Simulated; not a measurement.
**Single-point calculation, with input and output: LaMg**

The run: single-point calculation of LaMg (Pm-3m, 2 atoms in the cell). Method and program: DFT PBE, scalar-relativistic, plane waves, PAW, no spin polarisation.

The structure was built on a prototype by a generator; it need not be a known phase. Figures and captions count atoms from 1; the log counts them from 0 in places.

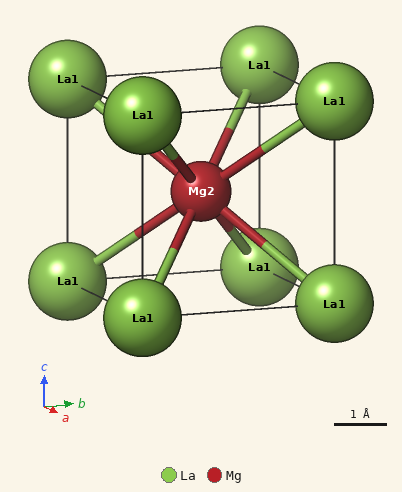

The structure (ball-and-stick view of the cell of the calculation, seen slightly off an axis; atoms are numbered from 1 in the order of the input).

### Input
```yaml
crystal:
  lattice:
    - [3.9649987888, 0.0, 0.0]
    - [0.0, 3.9649987888, 0.0]
    - [0.0, 0.0, 3.9649987888]
  atoms:
    - { symbol: La, position: [0.0, 0.0, 0.0] }
    - { symbol: Mg, position: [0.5, 0.5, 0.5] }
basis:
  ecutwfc: 420
kpoints:
  mp_grid: { grid: [4, 4, 4] }
hamiltonian:
  xc: pbe
scf:
  occupations: { method: gaussian, width: 0.1 }
output:
  forces: true
  stress: true
  eigenvalues: true
```

Run on 4 threads of Arm Neoverse N1, 24 GiB of memory available, shared host.

Command:
```bash
dft run input.yaml --threads 4 --pin off --max-ram 10240MiB --backend cpu --events-out ev --progress --plain --runs-dir out
```

### Log
```
Engine: dft, aarch64-unknown-linux-gnu
Pseudopotentials: kind: paw
Pseudopotential: La, paw, valence charge 11, recommended cutoff 420 eV (normal), La.paw
Pseudopotential: Mg, paw, valence charge 10, recommended cutoff 420 eV (normal), Mg.paw
Functional definition: PBE
  parameter kappa = 0.804
  parameter beta = 0.06672455060314922
  exchange = pbe_x(kappa = kappa, mu = beta*pi^2/3)
  correlation = pbe_c(beta = beta)
Crystal: 2 atoms, lattice volume = 62.335 Å³
Basis set: ecut = 420 eV, 1213 PW (Γ), exchange–correlation on 54×54×54 points (8 copies of the dense FFT grid, shifted against one another)
Bands: 15, of which v1, the nominal top of the filled ones, is band 11 counted from 1 (10 counted from 0)
Symmetry: 48 space group operations
Space group: Pm-3m (ITA 221), of the structure as read, at distance tolerance 4.0e-5 Å
k-points: 10 of 64
Non-local potential: La, projectors of the file, l = 0: 3, l = 1: 2, l = 2: 2, l = 3: 3
Non-local potential: Mg, projectors of the file, l = 0: 3, l = 1: 2, l = 2: 1
PAW form: soft (Blöchl's): semilocal exchange-correlation on the pseudo side does not see the compensation charge
PAW one-centre angular grid: La, 590 points (default); XC on 64 Gauss nodes
PAW one-centre angular grid: Mg, 110 points (default); XC on 64 Gauss nodes
Initial density: superposition of atomic densities (neutral atoms: chi_scale 0, normalization atom), corrected by the library's trained network
Initial wavefunctions: pseudopotential atomic-orbital guess
Functional: x = pbe(κ = 0.804, μ = 0.2195149727645171), c = pbe(β = 0.06672455060314922)
SCF iter   1: F=—  HF=-8174.161619 eV  |F-HF|=—  |Δ(HF+E_count)|=         —  Δρ=2.05e-3  dr2=1.90e-3  ethr=1.77e-3  ⟨swp⟩=3.6  Hψ=647  notcnv=0
preconditioner: auto → Resta (q_TF=auto, 2.276 Å⁻¹)  ε∞=15.2  [insulator: Δε(μ)=0.283 eV  Ē_g=2.792 eV  σ=0.100 eV  W_gap=0.74  n_scr=18 (ndim 8)  ℏωp=10.5 eV  f_vac=0.000  D(μ)=1.50/eV (n_scr^D=6)  ε∞_Penn≈15.2]
SCF iter   2: F=—  HF=-8174.162127 eV  |F-HF|=—  |Δ(HF+E_count)|=   5.08e-4  Δρ=1.33e-3  dr2=9.10e-4  ethr=9.06e-6  ⟨swp⟩=2.0  Hψ=295  notcnv=0
SCF iter   3: F=—  HF=-8174.162527 eV  |F-HF|=—  |Δ(HF+E_count)|=   4.00e-4  Δρ=1.58e-4  dr2=1.13e-5  ethr=4.33e-6  ⟨swp⟩=2.1  Hψ=172  notcnv=0
SCF iter   4: F=—  HF=-8174.162505 eV  |F-HF|=—  |Δ(HF+E_count)|=   2.18e-5  Δρ=4.85e-5  dr2=1.31e-6  ethr=5.38e-8  ⟨swp⟩=2.0  Hψ=214  notcnv=0
iter 5 did not close the SCF: its close was put off for the readings that it lacked (scf_convergence_deferred on its scf_iter line)
SCF iter   5: F=-8174.162506 eV  HF=-8174.162506 eV  |F-HF|=1.13e-8  |Δ(HF+E_count)|=   7.64e-7  Δρ=6.96e-6  dr2=4.50e-8  ethr=6.23e-9  ⟨swp⟩=2.2  Hψ=189  notcnv=0
SCF iter   6: F=-8174.162506 eV  HF=-8174.162506 eV  |F-HF|=8.18e-10  |Δ(HF+E_count)|=   1.86e-9  Δρ=2.41e-6  dr2=2.92e-9  ethr=2.14e-10  ⟨swp⟩=3.7  Hψ=632  notcnv=0
SCF 1 converged in 6 iterations: F = -8174.162506 eV  dr2 = 2.92e-9
  greatest PAW one-centre occupation: 1.000 electrons in one spin orbital (limit 2), on the Mg atom at site 1 (counted from 0), in its partial waves of l = 0
```

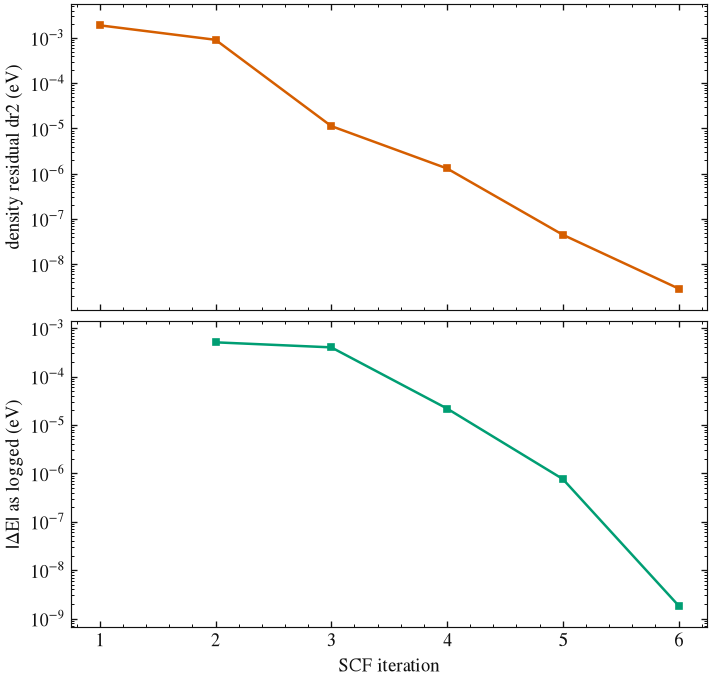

Convergence of the self-consistent field: density residual dr2 and size of the energy change against the SCF iteration. The residual falls at every step.

```
SCF converged after 6 iterations
Free energy (F): -8174.162506 eV
Harris-Foulkes:  -8174.162506 eV  (|F-HF|=8.18e-10)
Internal energy: -8174.155027 eV  (E = F + TS)
E sigma→0 (E₀):  -8174.158766 eV
Entropy (-TS):   -0.007479 eV (-3.740 meV/atom)
Fermi energy:    8.383095 eV
--- Per-component energies (eV) ---
  E_band       = -400.031676
  E_kinetic    = 266.369481
  E_local      = -2010.575674  (includes V_loc(G=0)·N_el)
  E_nonlocal   = 190.266277
  E_hartree    = 714.114335
  E_xc         = -167.217396
  E_vxc        = -183.492749  (∫ρ·V_xc dr)
  E_paw        = -5708.137603  (= ΣΔE_a)
  E_vpaw       = -90.827023  (= ΣTr[D̂ρ^β])
  E_aug_tail   = -0.000003  (compensation charges beyond the density's cutoff)
  E_ewald      = -1458.974444
  E_smearing   = -0.007479  (= −TS)
  E_closure    = 0.000000  (closes the sum)
  Σ components = -8174.162506   (vs F -8174.162506, Δ=0.00e0)
--- Forces (eV/Å), atoms counted from 1 ---
  atom   1  La    -0.00000000    -0.00000000    -0.00000000
  atom   2  Mg     0.00000000    -0.00000000    -0.00000000
  max |Σ_I F_I| component: 5.85e-29 eV/Å
--- Stress (GPa, compression-positive) ---
       -0.664114      -0.000000       0.000000
       -0.000000      -0.664114       0.000000
        0.000000       0.000000      -0.664114
  P = ⅓ Tr σ = -0.6641 GPa (-6.641 kbar)
--- Band table (eV; the first three rows and the last of 10) ---
  k-point 0: bands = ["-67.0699", "-33.8251", "-33.8251", "-33.8251", "-24.4482", "-7.9211", "-7.9211", "-7.9211", "3.6680", "7.9143", "7.9143", "10.0313", "10.0313", "10.0313", "10.1025"]
  k-point 1: bands = ["-67.0699", "-33.8257", "-33.8250", "-33.8250", "-24.4310", "-8.1765", "-7.8979", "-7.8979", "4.4602", "7.9841", "8.2318", "9.8420", "9.9746", "9.9746", "9.9919"]
  k-point 2: bands = ["-67.0699", "-33.8263", "-33.8250", "-33.8250", "-24.4136", "-8.4155", "-7.8746", "-7.8746", "6.1832", "6.4095", "8.6888", "9.7424", "9.7424", "9.7660", "10.0187"]
  k-point 9: bands = ["-67.0698", "-33.8260", "-33.8260", "-33.8260", "-24.3482", "-8.2686", "-8.2686", "-8.2686", "6.9350", "6.9350", "6.9350", "8.7112", "10.1084", "10.1084", "10.1084"]
```

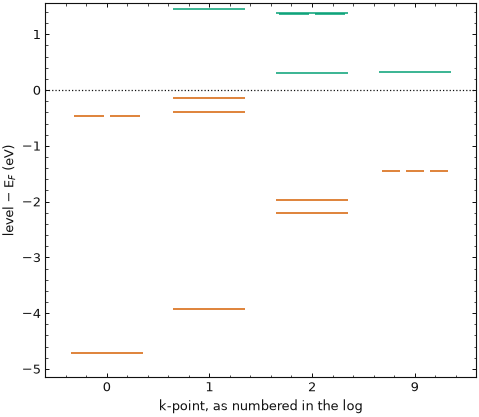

Kohn–Sham levels near the Fermi level (dotted) at the few k-points that the log prints; levels within 0.02 eV of each other stand side by side. The system is metallic on the full mesh.

### Summary

| quantity | value |
| --- | --- |
| outcome | converged |
| space group (tolerance 0.01 Å) | Pm-3m (221) |
| electrons treated | 21 |
| free energy | −8174.1625 eV |
| Fermi energy | 8.383 eV |
| gap on the k-point mesh | none (metallic) |
| pressure | −0.66 GPa |
| largest force (length of the vector) | under 0.001 eV/Å |
| wall time | 0.57 s (CPU time 1.6 s) |
| peak memory | 0.31 GiB |
